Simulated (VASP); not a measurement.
**InP: potential calculation**

InP (2 atoms in the cell), computed with Kohn-Sham DFT of a periodic cell, LDA, VASP PAW LDA potentials, recommended, no spin polarisation (VASP 6.6.1).

The structure was built on a prototype by a generator; it need not be a known phase.

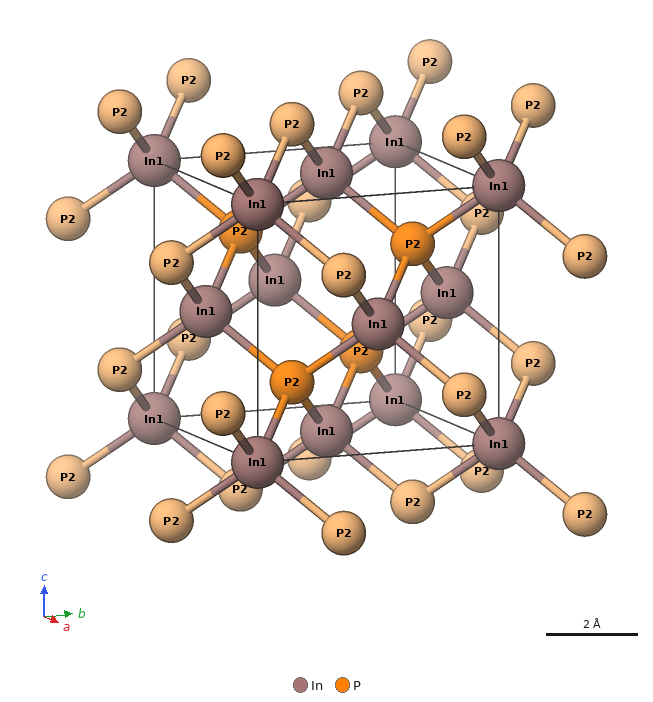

Figure 1. The input geometry (ball-and-stick view of the cell 4 times as large as that of the calculation, set on its symmetry axes, seen slightly off an axis; neighbours outside the cell are drawn fainter; atoms are numbered from 1 in the order of the input).

**INCAR**
```
ALGO = Normal
EDIFF = 1E-7
ENCUT = 520
ISIF = 2
ISMEAR = 0
LASPH = T
LCHARG = T
LREAL = F
LVHAR = T
LWAVE = F
NELM = 80
PREC = Accurate
SIGMA = 0.02
```

**KPOINTS**
```
k-points
0
Gamma
  10 10 10
```

**POSCAR**
```
InP                                     
1.0
    0.0000000000      2.9144305335      2.9144305335
    2.9144305335      0.0000000000      2.9144305335
    2.9144305335      2.9144305335      0.0000000000
  In              P             
     1     1
Direct
     0.0000000000000000    0.0000000000000000    0.0000000000000000
     0.2500000000000000    0.2500000000000000    0.2500000000000000
```

Hardware: 1 thread of Intel Xeon (Granite Rapids), 176 GiB of memory available, shared host.

Launch command:
```bash
cat potpaw_LDA.64/In_d/POTCAR potpaw_LDA.64/P/POTCAR > POTCAR
mpirun -np 1 vasp_std > vasp.out
```

**OSZICAR**
```
N       E                     dE             d eps       ncg     rms          rms(c)
DAV:   1     0.113461099031E+03    0.11346E+03   -0.86408E+03  1227   0.156E+03
DAV:   2    -0.125997999801E+01   -0.11472E+03   -0.11110E+03  1257   0.327E+02
DAV:   3    -0.987350188338E+01   -0.86135E+01   -0.85542E+01  1622   0.925E+01
DAV:   4    -0.101060409479E+02   -0.23254E+00   -0.23236E+00  1429   0.168E+01
DAV:   5    -0.101169786897E+02   -0.10938E-01   -0.10937E-01  1810   0.335E+00    0.597E+00
DAV:   6    -0.972183223544E+01    0.39515E+00   -0.71567E-01  1815   0.157E+01    0.360E+00
DAV:   7    -0.967975542682E+01    0.42077E-01   -0.18422E-01  1661   0.385E+00    0.118E+00
DAV:   8    -0.967448175258E+01    0.52737E-02   -0.15523E-02  1695   0.176E+00    0.435E-01
DAV:   9    -0.967414146855E+01    0.34028E-03   -0.16033E-03  1545   0.650E-01    0.184E-01
DAV:  10    -0.967415502248E+01   -0.13554E-04   -0.15610E-04  1583   0.103E-01    0.120E-01
DAV:  11    -0.967415772587E+01   -0.27034E-05   -0.24005E-05  1845   0.651E-02    0.309E-02
DAV:  12    -0.967415620515E+01    0.15207E-05   -0.74148E-06  1487   0.548E-02    0.182E-02
DAV:  13    -0.967415616565E+01    0.39506E-07   -0.35550E-07  1355   0.583E-03
   1 F= -.96741562E+01 E0= -.96741562E+01  d E =-.115980E-18
```

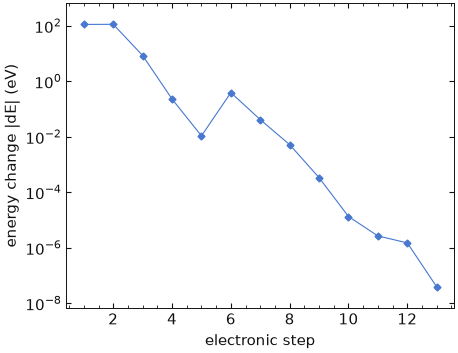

Figure 2. Convergence of the self-consistent field: energy change |dE| against the electronic step. It takes 13 electronic steps. The density is held fixed in the first few steps, and dE rises again when its update begins.

**Parts of OUTCAR**
```
EDIFF = 1E-7
   ENCUT = 520
   ISIF = 2
   ISMEAR = 0
   LASPH = T
   LREAL = F
   NELM = 80
   PREC = Accurate

 ion  position               nearest neighbor table
   1  0.000  0.000  0.000-   2 2.52   2 2.52   2 2.52   2 2.52
   2  0.250  0.250  0.250-   1 2.52   1 2.52   1 2.52   1 2.52

  LATTYP: Found a face centered cubic cell.
 ALAT       =     5.8288610670

  Lattice vectors:

 A1 = (   0.0000000000,   2.9144305335,   2.9144305335)
 A2 = (   2.9144305335,   0.0000000000,   2.9144305335)
 A3 = (   2.9144305335,   2.9144305335,   0.0000000000)

Analysis of symmetry for initial positions (statically):
=====================================================================
 Subroutine PRICEL returns:
 Original cell was already a primitive cell.

 Routine SETGRP: Setting up the symmetry group for a
 face centered cubic supercell.

 Subroutine GETGRP returns: Found 24 space group operations
 (whereof 24 operations were pure point group operations)
 out of a pool of 48 trial point group operations.

The static configuration has the point symmetry T_d .

Analysis of symmetry for dynamics (positions and initial velocities):
=====================================================================
 Subroutine PRICEL returns:
 Original cell was already a primitive cell.

 Routine SETGRP: Setting up the symmetry group for a
 face centered cubic supercell.

 Subroutine GETGRP returns: Found 24 space group operations
 (whereof 24 operations were pure point group operations)
 out of a pool of 48 trial point group operations.

The dynamic configuration has the point symmetry T_d .

 Subroutine INISYM returns: Found 24 space group operations
 (whereof 24 operations are pure point group operations),
 and found     1 'primitive' translations

----------------------------------------------------------------------------------------

                                     Primitive cell

  volume of cell :      49.5098

  direct lattice vectors                    reciprocal lattice vectors
     0.000000000  2.914430534  2.914430534    -0.171560102  0.171560102  0.171560102
     2.914430534  0.000000000  2.914430534     0.171560102 -0.171560102  0.171560102
     2.914430534  2.914430534  0.000000000     0.171560102  0.171560102 -0.171560102

  length of vectors
     4.121627187  4.121627187  4.121627187     0.297150813  0.297150813  0.297150813

  position of ions in fractional coordinates (direct lattice)
     0.000000000  0.000000000  0.000000000
     0.250000000  0.250000000  0.250000000

  ion indices of the primitive-cell ions
   primitive index   ion index
                 1           1
                 2           2

----------------------------------------------------------------------------------------

 KPOINTS: k-points

Automatic generation of k-mesh.
 Grid dimensions read from file:
 generate k-points for:   10   10   10

 Generating k-lattice:

  Cartesian coordinates                     Fractional coordinates (reciprocal lattice)
    -0.017156010  0.017156010  0.017156010     0.100000000  0.000000000  0.000000000
     0.017156010 -0.017156010  0.017156010     0.000000000  0.100000000  0.000000000
     0.017156010  0.017156010 -0.017156010     0.000000000  0.000000000  0.100000000

  Length of vectors
     0.029715081  0.029715081  0.029715081

  Shift w.r.t. Gamma in fractional coordinates (k-lattice)
     0.000000000  0.000000000  0.000000000

 Subroutine IBZKPT returns following result:
 ===========================================

 Found     47 irreducible k-points:

 Following reciprocal coordinates:
            Coordinates               Weight
  0.000000  0.000000  0.000000      1.000000
  0.100000  0.000000  0.000000      8.000000
  0.200000  0.000000  0.000000      8.000000
  0.300000  0.000000  0.000000      8.000000
  0.400000  0.000000  0.000000      8.000000
  0.500000  0.000000  0.000000      4.000000
  0.100000  0.100000  0.000000      6.000000
  0.200000  0.100000  0.000000     24.000000
  0.300000  0.100000  0.000000     24.000000
  0.400000  0.100000  0.000000     24.000000
  0.500000  0.100000  0.000000     24.000000
 -0.400000  0.100000  0.000000     24.000000
 -0.300000  0.100000  0.000000     24.000000
 -0.200000  0.100000  0.000000     24.000000
 -0.100000  0.100000  0.000000     12.000000
  0.200000  0.200000  0.000000      6.000000
  0.300000  0.200000  0.000000     24.000000
  0.400000  0.200000  0.000000     24.000000
  0.500000  0.200000  0.000000     24.000000
 -0.400000  0.200000  0.000000     24.000000
 -0.300000  0.200000  0.000000     24.000000
 -0.200000  0.200000  0.000000     12.000000
  0.300000  0.300000  0.000000      6.000000
  0.400000  0.300000  0.000000     24.000000
 [... further k-points ...]
   k-points           NKPTS =     47   k-points in BZ     NKDIM =     47   number of bands    NBANDS=     13
   number of dos      NEDOS =    301   number of ions     NIONS =      2
   total plane-waves  NPLWV =  32768
   dimension x,y,z NGX =    32 NGY =   32 NGZ =   32
   dimension x,y,z NGXF=    64 NGYF=   64 NGZF=   64
   ions per type =               1   1
   NGX,Y,Z   is equivalent  to a cutoff of  12.91, 12.91, 12.91 a.u.
   NGXF,Y,Z  is equivalent  to a cutoff of  25.81, 25.81, 25.81 a.u.
 SYSTEM =  unknown system
   PREC   = accura    normal or accurate (medium, high low for compatibility)
   ISTART =      0    job   : 0-new  1-cont  2-samecut
   ICHARG =      2    charge: 1-file 2-atom 10-const
   ISPIN  =      1    spin polarized calculation?
   LNONCOLLINEAR =      F non collinear calculations
   LSORBIT =      F    spin-orbit coupling
   LASPH  =      T    aspherical Exc in radial PAW
   ENCUT  =  520.0 eV  38.22 Ry    6.18 a.u.   7.66  7.66  7.66*2*pi/ulx,y,z
   NELM   =     80;   NELMIN=  2; NELMDL= -5     # of ELM steps
   EDIFF  = 0.1E-06   stopping-criterion for ELM
   LREAL  =      F    real-space projection
   EDIFFG = 0.1E-05   stopping-criterion for IOM
   NSW    =      0    number of steps for IOM
   IBRION =     -1    ionic relax: 0-MD 1-quasi-New 2-CG
   NFREE  =      0    steps in history (QN), initial steepest desc. (CG)
   ISIF   =      2    stress and relaxation
   ISYM   =      2    0-nonsym 1-usesym 2-fastsym
   POTIM  = 0.5000    time-step for ionic-motion
   TEBEG  =    0.0;   TEEND  =   0.0 temperature during run
   PSTRESS=    0.0 pullay stress
   NELECT =      18.0000    total number of electrons
   NUPDOWN=      -1.0000    fix difference up-down
   EMIN   =  10.00;   EMAX   =-10.00  energy-range for DOS
   EFERMI =   0.00;   METHOD = LEGACY
   ISMEAR =     0;   SIGMA  =   0.02  broadening in eV -4-tet -1-fermi 0-gaus
   EFERMI_NEDOS =   21; number of points for ismear=-14 and -15
   IALGO  =     38    algorithm
   IMIX   =      4    mixing-type and parameters
     AMIX     =   0.40;   BMIX     =  1.00
     AMIX_MAG =   1.60;   BMIX_MAG =  1.00
  volume/ion in A,a.u.               =      24.75       167.05
  Fermi-wavevector in a.u.,A,eV,Ry     =   1.168428  2.208009 18.575000  1.365224
  Thomas-Fermi vector in A             =   2.304915
   LORBIT       =      0    0 simple, 1 ext, 2 COOP (PROOUT), +10 PAW based schemes
   GGA     = CA    functional components
   LHFCALC =     F    Hartree Fock is set to
   AEXX    =    0.0000 exact exchange contribution
   IVDW    =     0    specifies the selected vdW correction
   LEPSILON=     F    determine dielectric tensor
   LRPA    =     F    only Hartree local field effects (RPA)
 non-spin polarized calculation
 Gauss-broadening in eV      SIGMA  =   0.02
  energy-cutoff  :      520.00
  volume of cell :       49.51
 maximum number of plane-waves:      1363
   NGX = 15   NGY = 15   NGZ = 15

 number of electron      17.9999999 magnetization

 Free energy of the ion-electron system (eV)
  ---------------------------------------------------
  ext. energy  EPLUGINS =         0.00000000
  ---------------------------------------------------
  free energy    TOTEN  =        -9.67415617 eV

  energy without entropy =       -9.67415617  energy(sigma->0) =       -9.67415617

 E-fermi :   5.3072     XC(G=0):  -9.6822     alpha+bet :-11.2383

 val. band max:        5.1917981717   @ k =   0.0000   0.0000   0.0000
 cond. band min:       5.7922429308   @ k =   0.0000   0.0000   0.0000
 fundamental gap:      0.6004447590
 Fermi energy:         5.3072230245

 k-point     1 :       0.0000    0.0000    0.0000
  band No.  band energies     occupation
      1      -9.0296      2.00000
      2      -9.0296      2.00000
      3      -9.0296      2.00000
      4      -8.8660      2.00000
      5      -8.8660      2.00000
      6      -6.4682      2.00000
      7       5.1918      2.00000
      8       5.1918      2.00000
      9       5.1918      2.00000
     10       5.7922      0.00000
     11       9.1552      0.00000
     12       9.1552      0.00000
     13       9.1552      0.00000

 k-point     2 :       0.1000    0.0000    0.0000
  band No.  band energies     occupation
      1      -9.0429      2.00000
      2      -9.0243      2.00000
      3      -9.0243      2.00000
      4      -8.8661      2.00000
      5      -8.8661      2.00000
      6      -6.3493      2.00000
      7       3.9798      2.00000
      8       5.0603      2.00000
      9       5.0603      2.00000
     10       6.6069      0.00000
     11       9.2244      0.00000
     12       9.3494      0.00000
     13       9.3494      0.00000

 k-point     3 :       0.2000    0.0000    0.0000
  band No.  band energies     occupation
      1      -9.0765      2.00000
      2      -9.0115      2.00000
      3      -9.0115      2.00000
      4      -8.8650      2.00000
      5      -8.8650      2.00000
      6      -6.0072      2.00000
      7       2.4114      2.00000
      8       4.7644      2.00000
      9       4.7644      2.00000
     10       6.9131      0.00000
     11       9.7357      0.00000
     12       9.7357      0.00000
     13       9.8669      0.00000

 k-point     4 :       0.3000    0.0000    0.0000
  band No.  band energies     occupation
      1      -9.1155      2.00000
      2      -8.9984      2.00000
      3      -8.9984      2.00000
      4      -8.8608      2.00000
      5      -8.8608      2.00000
      6      -5.4924      2.00000
      7       0.9284      2.00000
      8       4.4622      2.00000
      9       4.4623      2.00000
     10       6.7768      0.00000
     11       9.9481      0.00000
     12       9.9481      0.00000
     13      10.9814      0.00000

 k-point     5 :       0.4000    0.0000    0.0000
  band No.  band energies     occupation
      1      -9.1455      2.00000
      2      -8.9903      2.00000
      3      -8.9903      2.00000
      4      -8.8547      2.00000
      5      -8.8547      2.00000
      6      -4.9369      2.00000
      7      -0.2395      2.00000
      8       4.2513      2.00000
      9       4.2513      2.00000
     10       6.6179      0.00000
     11       9.9331      0.00000
     12       9.9331      0.00000
     13      11.8812      0.00000

 [... the levels of 18 k-points are left out ...]

 k-point    24 :       0.4000    0.3000    0.0000
  band No.  band energies     occupation
      1      -9.1874      2.00000
      2      -8.9476      2.00000
      3      -8.9439      2.00000
      4      -8.9050      2.00000
      5      -8.8374      2.00000
      6      -4.7290      2.00000
      7       0.3308      2.00000
      8       2.9056      2.00000
      9       3.1881      2.00000
     10       7.2751      0.00000
     11       8.1165      0.00000
     12      11.9591      0.00000
     13      12.6381      0.00000

 [... further k-points ...]

------------------------ aborting loop because EDIFF is reached ----------------------------------------

  FORCE on cell =-STRESS in cart. coord.  units (eV):
  Direction    XX          YY          ZZ          XY          YZ          ZX
  --------------------------------------------------------------------------------------
  -------------------------------------------------------------------------------------
  Total       -0.0179142     -0.0179142     -0.0179142      0.0000000      0.0000000      0.0000000
  in kB       -0.5797178     -0.5797178     -0.5797178      0.0000000      0.0000000      0.0000000
  external PRESSURE =      -0.5797178 kB  Pullay stress =       0.0000000 kB

 VOLUME and BASIS-vectors are now :
 -----------------------------------------------------------------------------
  energy-cutoff  :      520.00
  volume of cell :       49.51
      direct lattice vectors                 reciprocal lattice vectors
     0.000000000  2.914430534  2.914430534    -0.171560102  0.171560102  0.171560102
     2.914430534  0.000000000  2.914430534     0.171560102 -0.171560102  0.171560102
     2.914430534  2.914430534  0.000000000     0.171560102  0.171560102 -0.171560102

 POSITION                                       TOTAL-FORCE (eV/Angst)
 -----------------------------------------------------------------------------------
      0.00000      0.00000      0.00000         0.000000      0.000000      0.000000
      1.45722      1.45722      1.45722        -0.000000     -0.000000     -0.000000
 -----------------------------------------------------------------------------------
    total drift:                               -0.000000     -0.000000      0.000000

  FREE ENERGIE OF THE ION-ELECTRON SYSTEM (eV)
  ---------------------------------------------------
  free  energy   TOTEN  =        -9.6741561656 eV

  energy  without entropy=       -9.6741561656  energy(sigma->0) =       -9.67415617
```

**CONTCAR**
```
InP
   1.00000000000000
     0.0000000000000000    2.9144305335000000    2.9144305335000000
     2.9144305335000000    0.0000000000000000    2.9144305335000000
     2.9144305335000000    2.9144305335000000    0.0000000000000000
  In              P
     1     1
Direct
     0.0000000000000000    0.0000000000000000    0.0000000000000000
     0.2500000000000000    0.2500000000000000    0.2500000000000000

  0.00000000E+00  0.00000000E+00  0.00000000E+00
  0.00000000E+00  0.00000000E+00  0.00000000E+00
```

**Results in brief**

```tsv
quantity	value
outcome	converged
space group (tolerance 0.01 Å)	F-43m (216)
electrons treated	18
free energy	−9.6742 eV
Fermi energy of the self-consistent step	5.307 eV
gap on the k-point mesh	0.60 eV
pressure	−0.06 GPa
largest force (length of the vector)	under 0.001 eV/Å
wall time	9.6 s
peak memory	0.16 GiB
```
